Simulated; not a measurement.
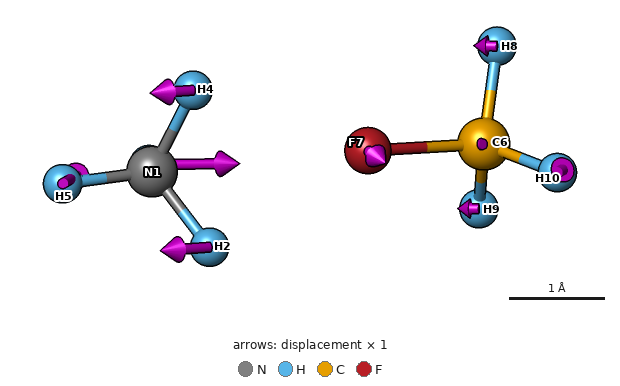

This is a relaxation of CH₇FN (charge +1). The starting structure is drawn; purple arrows show the displacements, at their true length. The two geometries are superimposed by the best rigid fit.

Style: ball-and-stick. Shown at a tilt.

The run prepares the start of a later molecular dynamics calculation, from a guessed geometry.

The calculation used UKS BHLYP/def2-SVP.

The input:
```yaml
crystal:
  periodic: [false, false, false]
  atoms:
    - { symbol: "N", position_ang: [0.0353, -0.0016, -1.9816] }
    - { symbol: H, position_ang: [-0.6987, -0.6381, -1.6456] }
    - { symbol: H, position_ang: [0.9043, -0.2301, -1.4799] }
    - { symbol: H, position_ang: [-0.2332, 0.9591, -1.7331] }
    - { symbol: H, position_ang: [0.1627, -0.092, -2.9952] }
    - { symbol: C, position_ang: [-0.0375, -0.0003, 2.0473] }
    - { symbol: F, position_ang: [0.0218, 0.021, 0.6596] }
    - { symbol: H, position_ang: [0.4573, 0.8987, 2.4135] }
    - { symbol: H, position_ang: [0.4757, -0.8993, 2.3826] }
    - { symbol: H, position_ang: [-1.0877, -0.0174, 2.3323] }
total_charge: 1
magnetization:
  spin_polarized: true
basis:
  gaussian: { orbitals: def2-SVP }
hamiltonian:
  xc: { name: BHLYP }
relax:
  f_tol: 0.02
  max_steps: 40
```

Launched with:
```bash
dft run input.yaml --threads 2 --pin off --max-ram 3072MiB --backend cpu --events-out ev --progress --plain --runs-dir out
```

What did the optimiser do to the structure, and how much energy did it gain?

H3 moves most after the best rigid fit: 1.10 Å. Largest moves by element: H 1.10 Å, F 0.36 Å, C 0.10 Å, N 0.07 Å. Near-neighbour distances that change, for instance: C6–F7 1.389 → 1.404 Å, N1–H3 1.029 → 1.039 Å, N1–H2 1.028 → 1.021 Å. The energy falls by 0.123 eV in 14 accepted moves (17 points after the start). The largest force component goes from 0.53 to 0.017 eV/Å. The line search rejected the trial steps at points 1, 5, 16 of the run, counted from 0. The forces were under the threshold at step 14 (counted from 0), but the run went on from there.

Limits of the set-up: the start holds two separate molecules, 2.3 Å apart at their closest, whose relative position is a soft coordinate and is computed without a dispersion correction.

Time and hardware: the BHLYP/def2-SVP relaxation behind this (10 atoms in its input) took 57 s on 2 threads of Arm Neoverse N1, with a peak memory of 0.19 GiB. The host was shared, so the time is rough. The program was a development build.
